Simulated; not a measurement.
# ClF2H3W: molecular dynamics

Aim: follow the molecule's vibrations and see whether its bonds hold. The start is relaxed first. Runs: 150 steps of 0.5 fs under a Langevin thermostat at 200 K; 150 steps of 0.5 fs at constant energy, with velocities drawn for 2000 K.

All numbers below are computed with an electronic-structure code (RKS PBE0-D4/def2-SVP).

## 1. The structure to begin with

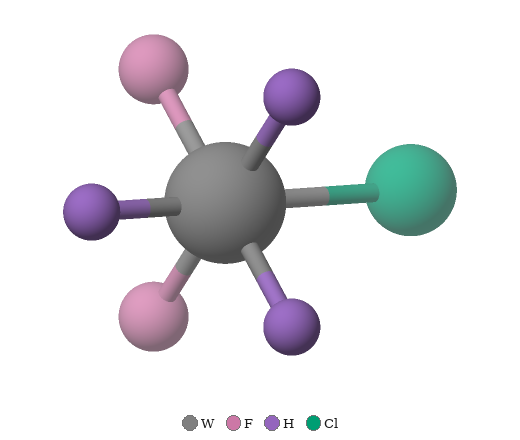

Start, viewed from a chosen angle; tungsten grey, fluorine pink, hydrogen purple, chlorine teal.

As a file:

```xyz
7

W     0.0000    0.0000    0.0000
F     0.0000    0.0000    1.8500
H     1.7200    0.0000    0.0000
H     0.0000    1.7200    0.0000
F    -1.8500    0.0000    0.0000
Cl    0.0000   -2.3900    0.0000
H     0.0000    0.0000   -1.7200
```

## 2. Preparing the start

Contents of input.yaml:

```yaml
crystal:
  periodic: [false, false, false]
  atoms:
    - { symbol: W, position_ang: [0.0, 0.0, 0.0] }
    - { symbol: F, position_ang: [0.0, 0.0, 1.85] }
    - { symbol: H, position_ang: [1.72, 0.0, 0.0] }
    - { symbol: H, position_ang: [0.0, 1.72, 0.0] }
    - { symbol: F, position_ang: [-1.85, 0.0, 0.0] }
    - { symbol: Cl, position_ang: [0.0, -2.39, 0.0] }
    - { symbol: H, position_ang: [0.0, 0.0, -1.72] }
basis:
  gaussian: { orbitals: def2-SVP }
hamiltonian:
  xc: pbe0
  dispersion: d4
relax:
  f_tol: 0.02
  max_steps: 40
output:
  orbitals: {}
```

Launch:

```sh
$ dft run input.yaml --threads 1 --pin off --max-ram 2048MiB --backend cpu --events-out ev --progress --plain --runs-dir out
```

The log of the run (excerpt; [...] marks lines left out):

```text
Warning: RAYON_NUM_THREADS=1 ignored (pool sized by the plan → 1); use --threads N
[...]
Functional definition: PBE0
[...]
967 factors; integrals over basis functions are off by at most 2.2e-4 eV
[...]
mean field -19812.15238755 eV, -728.0831710832 hartree, gradient 4.3e-5 eV, S^2 0.000000; 0 other end points of the search recorded, 0 dependent functions left out
[...]
reference -19812.15243715 eV, -728.0831729059 hartree; 26, 26 occupied and 67, 67 virtual orbitals, 967 factors
relax step   1: F+E_penalty+E_count = -19812.28663573 eV  Δ(F+E_penalty+E_count) = +0.000e0 eV  max|allowed force component| = 3.693e0 eV/Å  Δτ_max = 0.0000 Å  (34 SCF iters, accepted)
[...]
relax step   3: F+E_penalty+E_count = -19814.23700760 eV  Δ(F+E_penalty+E_count) = -7.815e-1 eV  max|allowed force component| = 3.394e0 eV/Å  Δτ_max = 0.1951 Å  (42 SCF iters, accepted)
[...]
relax step   5: F+E_penalty+E_count = -19815.12830229 eV  Δ(F+E_penalty+E_count) = -2.568e-1 eV  max|allowed force component| = 6.424e-1 eV/Å  Δτ_max = 0.1367 Å  (39 SCF iters, accepted)
[...]
relax step   7: F+E_penalty+E_count = -19815.15138660 eV  Δ(F+E_penalty+E_count) = -5.153e-3 eV  max|allowed force component| = 1.685e-1 eV/Å  Δτ_max = 0.0141 Å  (36 SCF iters, accepted)
[...]
relax step   8: F+E_penalty+E_count = -19815.15235558 eV  Δ(F+E_penalty+E_count) = -9.690e-4 eV  max|allowed force component| = 5.204e-2 eV/Å  Δτ_max = 0.0053 Å  (37 SCF iters, accepted)
[...]
relax step   9: F+E_penalty+E_count = -19815.15243269 eV  Δ(F+E_penalty+E_count) = -7.710e-5 eV  max|allowed force component| = 5.554e-3 eV/Å  Δτ_max = 0.0019 Å  (38 SCF iters, accepted)
967 factors; integrals over basis functions are off by at most 7.3e-4 eV
[...]
mean field -19815.02155631 eV, -728.1886110903 hartree, gradient 2.5e-5 eV, S^2 0.000000; 1 other end points of the search recorded, 0 dependent functions left out
[...]
reference -19815.02160329 eV, -728.1886128170 hartree; 26, 26 occupied and 67, 67 virtual orbitals, 967 factors
Total energy: -19815.15247967 eV, -728.1934224352 hartree
Atom 0 at    -0.281353    -0.269804     0.281353 Å, force    -0.001686    -0.005554     0.001686 eV/Å
Atom 1 at     0.258225     0.285083     1.984335 Å, force    -0.001524     0.001402    -0.000915 eV/Å
Atom 2 at     1.301340     0.073222    -0.094022 Å, force     0.001261     0.001345    -0.002128 eV/Å
Atom 3 at     0.164421     1.264284    -0.164421 Å, force    -0.000545    -0.000712     0.000545 eV/Å
Atom 4 at    -1.984335     0.285083    -0.258225 Å, force     0.000915     0.001402     0.001524 eV/Å
Atom 5 at     0.317680    -2.381090    -0.317680 Å, force    -0.000549     0.000772     0.000549 eV/Å
Atom 6 at     0.094022     0.073222    -1.301340 Å, force     0.002128     0.001345    -0.001261 eV/Å
Dipole moment:    -0.099124    -0.164716     0.099124 e Å
```

It took 60 s on 1 thread of Arm Neoverse V1, shared host; peak memory 0.2 GiB.

Step by step:

| step | energy from step 1 (eV) | largest force component (eV/Å) |
| --- | --- | --- |
| 1 | 0.0000 | 3.6925 |
| 2 | -1.1689 | 1.3505 |
| 3 | -1.9504 | 3.3939 |
| 4 | -2.5849 | 1.7234 |
| 5 | -2.8417 | 0.6424 |
| 6 | -2.8596 | 0.3428 |
| 7 | -2.8648 | 0.1685 |
| 8 | -2.8657 | 0.0520 |
| 9 | -2.8658 | 0.0056 |

Step 1 is the start.

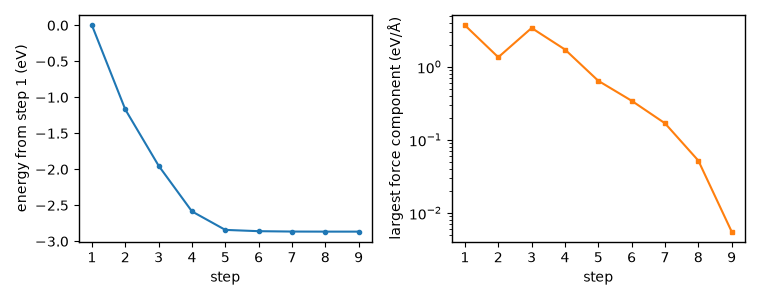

How energy and force went from step to step.

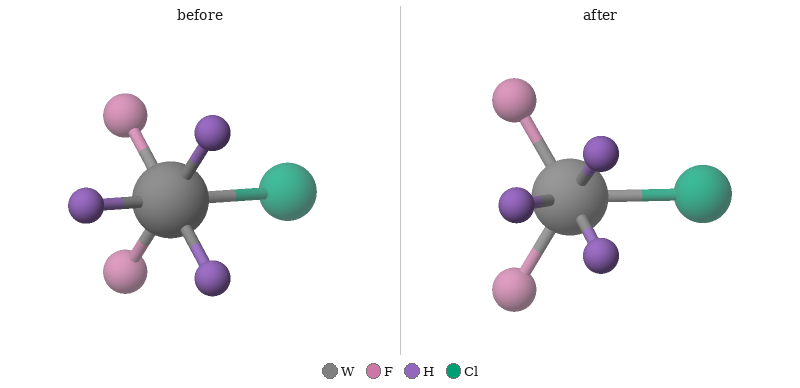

Before and after, at one scale.

After: Bond lengths: W1–F2 1.871 Å, W1–H3 1.662 Å, W1–H4 1.659 Å, W1–F5 1.871 Å, W1–Cl6 2.275 Å, W1–H7 1.662 Å. Angles (14 of 15 angles, heavy atoms first): F2–W1–F5 115.9°, F2–W1–Cl6 116.0°, F5–W1–Cl6 116.0°, F2–W1–H3 82.5°, F2–W1–H4 83.8°, F2–W1–H7 137.8°, H3–W1–F5 137.8°, H3–W1–Cl6 83.2°, H4–W1–F5 83.8°, H4–W1–Cl6 135.8°, F5–W1–H7 82.5°, Cl6–W1–H7 83.2°, H3–W1–H4 59.5°, H3–W1–H7 61.8°.

## 3. Run 1

150 steps of 0.5 fs under a Langevin thermostat at 200 K, from the relaxed start.

Contents of input.yaml:

```yaml
crystal:
  periodic: [false, false, false]
  atoms:
    - { symbol: W, position_ang: [-0.281353, -0.269804, 0.281353] }
    - { symbol: F, position_ang: [0.258225, 0.285083, 1.984335] }
    - { symbol: H, position_ang: [1.30134, 0.073222, -0.094022] }
    - { symbol: H, position_ang: [0.164421, 1.264284, -0.164421] }
    - { symbol: F, position_ang: [-1.984335, 0.285083, -0.258225] }
    - { symbol: Cl, position_ang: [0.31768, -2.38109, -0.31768] }
    - { symbol: H, position_ang: [0.094022, 0.073222, -1.30134] }
basis:
  gaussian: { orbitals: def2-SVP }
hamiltonian:
  xc: pbe0
  dispersion: d4
md:
  timestep: 0.5
  n_steps: 150
  ensemble: nvt_langevin
  temperature: 200.0
  initial_velocities: maxwell_boltzmann
  seed: 780720
  friction: 0.02
```

Launch:

```sh
$ dft run input.yaml --threads 1 --pin off --max-ram 2048MiB --backend cpu --events-out ev --progress --plain --runs-dir out
```

The log of the run (excerpt; [...] marks lines left out):

```text
Warning: RAYON_NUM_THREADS=1 ignored (pool sized by the plan → 1); use --threads N
[...]
Functional definition: PBE0
[...]
965 factors; integrals over basis functions are off by at most 5.6e-4 eV
[...]
mean field -19815.02155488 eV, -728.1886110380 hartree, gradient 4.7e-5 eV, S^2 0.000000; 0 other end points of the search recorded, 0 dependent functions left out
[...]
reference -19815.02160191 eV, -728.1886127661 hartree; 26, 26 occupied and 67, 67 virtual orbitals, 965 factors
md step     0: t =     0.00 fs  T =   171.4 K  F+E_penalty+E_count = -19815.15243128 eV  E_kin = 0.155112 eV  (31 SCF iters)
[...]
md step    19: t =     9.50 fs  T =   117.5 K  F+E_penalty+E_count = -19815.06932660 eV  E_kin = 0.106305 eV  (36 SCF iters, 7 dispersion substeps)
[...]
md step    38: t =    19.00 fs  T =   151.9 K  F+E_penalty+E_count = -19815.01623663 eV  E_kin = 0.137485 eV  (36 SCF iters, 7 dispersion substeps)
[...]
md step    57: t =    28.50 fs  T =   156.3 K  F+E_penalty+E_count = -19815.07532333 eV  E_kin = 0.141428 eV  (37 SCF iters, 7 dispersion substeps)
[...]
md step    74: t =    37.00 fs  T =    79.9 K  F+E_penalty+E_count = -19814.99734135 eV  E_kin = 0.072330 eV  (36 SCF iters, 7 dispersion substeps)
md step    75: t =    37.50 fs  T =    72.7 K  F+E_penalty+E_count = -19814.99452898 eV  E_kin = 0.065786 eV  (36 SCF iters, 7 dispersion substeps)
```

## 4. More of the same log: dynamics from the start

Output, continued (excerpt; [...] marks lines left out):

```text
md step    76: t =    38.00 fs  T =    66.1 K  F+E_penalty+E_count = -19814.99304754 eV  E_kin = 0.059800 eV  (36 SCF iters, 7 dispersion substeps)
[...]
md step    94: t =    47.00 fs  T =   155.3 K  F+E_penalty+E_count = -19815.08051437 eV  E_kin = 0.140516 eV  (36 SCF iters, 7 dispersion substeps)
[...]
md step   112: t =    56.00 fs  T =   155.0 K  F+E_penalty+E_count = -19814.98825688 eV  E_kin = 0.140270 eV  (37 SCF iters, 7 dispersion substeps)
[...]
md step   130: t =    65.00 fs  T =   202.0 K  F+E_penalty+E_count = -19815.00451766 eV  E_kin = 0.182747 eV  (36 SCF iters, 7 dispersion substeps)
[...]
md step   148: t =    74.00 fs  T =   173.5 K  F+E_penalty+E_count = -19814.91779291 eV  E_kin = 0.157012 eV  (36 SCF iters, 7 dispersion substeps)
[...]
md step   149: t =    74.50 fs  T =   179.6 K  F+E_penalty+E_count = -19814.92241237 eV  E_kin = 0.162495 eV  (36 SCF iters, 7 dispersion substeps)
[...]
md step   150: t =    75.00 fs  T =   184.2 K  F+E_penalty+E_count = -19814.92936808 eV  E_kin = 0.166707 eV  (32 SCF iters, 7 dispersion substeps)
Total energy: -19814.92941522 eV, -728.1852249679 hartree
Atom 0 at    -0.257029    -0.306629     0.289323 Å, force    -0.395832    -0.435226    -0.056811 eV/Å
Atom 1 at     0.351706     0.171587     1.959860 Å, force     0.443192     0.300608     1.053159 eV/Å
Atom 2 at     1.275459    -0.310744    -0.359641 Å, force     0.098744     0.654685    -0.178852 eV/Å
Atom 3 at     0.360684     1.172094    -0.113975 Å, force     0.382809     0.198191     0.495250 eV/Å
Atom 4 at    -1.985811     0.274256    -0.051654 Å, force    -0.519912     0.242310    -0.143959 eV/Å
Atom 5 at     0.217469    -2.416641    -0.313420 Å, force    -0.003056    -0.822690    -0.093882 eV/Å
Atom 6 at    -0.101111     0.381998    -1.163722 Å, force    -0.005946    -0.137877    -1.074905 eV/Å
Dipole moment:    -0.085070    -0.137010     0.045034 e Å
```

Wall time 15 min (1 thread of Arm Neoverse V1, shared host); peak memory 0.19 GiB.

## 5. The trajectory

The trajectory, every 8 steps (energies from step 0):

| time (fs) | T (K) | potential energy change (meV/atom) |
| --- | --- | --- |
| 0.0 | 171 | 0.0 |
| 4.0 | 119 | 9.0 |
| 8.0 | 123 | 9.7 |
| 12.0 | 139 | 9.6 |
| 16.0 | 241 | 8.5 |
| 20.0 | 134 | 18.2 |
| 24.0 | 130 | 17.1 |
| 28.0 | 158 | 12.1 |
| 32.0 | 138 | 9.9 |
| 36.0 | 82 | 20.9 |
| 40.0 | 65 | 21.8 |
| 44.0 | 138 | 13.9 |
| 48.0 | 140 | 9.9 |
| 52.0 | 131 | 18.9 |
| 56.0 | 155 | 23.5 |
| 60.0 | 168 | 18.5 |
| 64.0 | 219 | 20.2 |
| 68.0 | 228 | 24.8 |
| 72.0 | 172 | 32.9 |
| 75.0 | 184 | 31.9 |

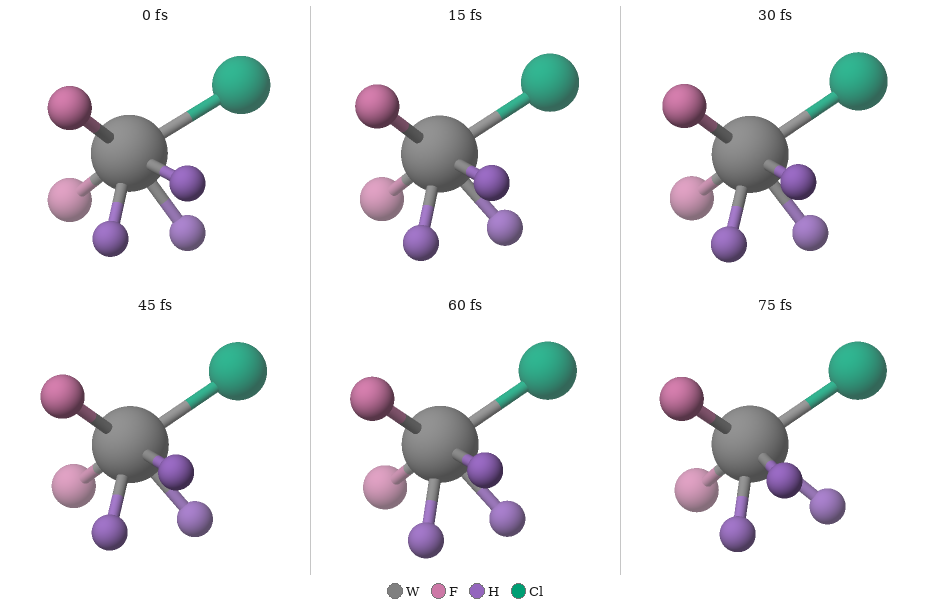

Six frames of the run, seen from a free direction. Sticks join atoms within a bonding distance in each frame.

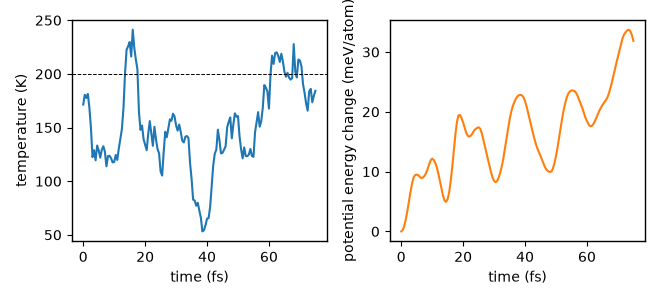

Traces against time; each panel has its own scale. The dashed line is the set temperature.

(Part 1 of 2 ends here.)
